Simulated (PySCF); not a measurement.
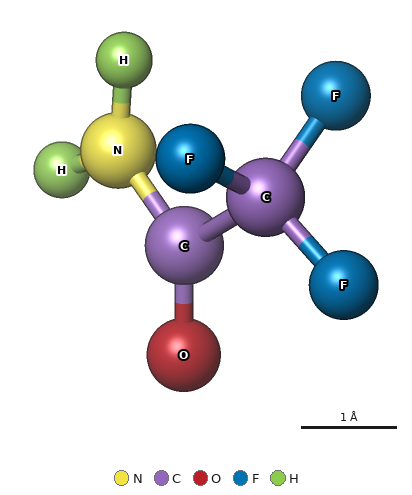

**Figure 1.** The input geometry (ball-and-stick view, seen at a tilt).

## Run report: C2H2F3NO, spin–spin coupling calculation

- system: C2H2F3NO (trifluoroacetamide), SMILES NC(=O)C(F)(F)F
- method: LC-wPBE/pcJ-1 indirect spin-spin coupling, non-relativistic, gas phase (PySCF 2.14.0)

The run did not end well. The geometry comes from this level: GFN2-xTB.

Input file
```
{"job": {"kind": "j", "xc": "LC-wPBE", "basis": "pcJ-1", "scf": {"max_cycle": 5}}, "charge": 0, "multiplicity": 1}
N      1.264327    -0.452000    -0.166749
C      0.419469     0.580344    -0.030386
O      0.707383     1.743810    -0.011605
C     -1.053018     0.086647     0.121973
F     -1.933988     1.075168     0.097066
F     -1.213280    -0.582390     1.277637
F     -1.377728    -0.777999    -0.858114
H      2.248056    -0.259233    -0.270172
H      0.952340    -1.408353    -0.184829
```

The first line tells a small driver script what to run in PySCF; the rest is the geometry in Å.

Run as:
```bash
OMP_NUM_THREADS=1 python <driver script> task.json out
```

The program's output
```
final grid: 90176 points
cycle   1  E = -506.3265901645  dE =  1.515e+00  |g| = 1.356e+00  |ddm| = 2.598e+00
cycle   2  E = -506.1014890119  dE =  2.251e-01  |g| = 1.898e+00  |ddm| = 1.770e+00
cycle   3  E = -506.6592823196  dE = -5.578e-01  |g| = 1.538e-01  |ddm| = 1.063e+00
cycle   4  E = -506.6622164731  dE = -2.934e-03  |g| = 9.194e-02  |ddm| = 1.193e-01
cycle   5  E = -506.6635518269  dE = -1.335e-03  |g| = 1.170e-02  |ddm| = 5.444e-02
SCF not converged, last energy = -506.6635518269
```

What the run reported

| quantity | value |
| --- | --- |
| outcome | not converged |
| total energy | −506.663552 hartree |
| HOMO | −11.23 eV |
| LUMO | 2.06 eV |
| dipole moment | 3.88 D |
| hardware | 1 CPU thread, shared host |
| wall time | 15 s |
| peak memory | 0.73 GiB |

Diagnosis

Some settings of this run were drawn to be unusual or wrong. The run did not converge. At least one of its steps failed, so the values that rest on that step are not results.

Hardware used: one thread of Arm Neoverse N1. The machine was shared with other jobs.
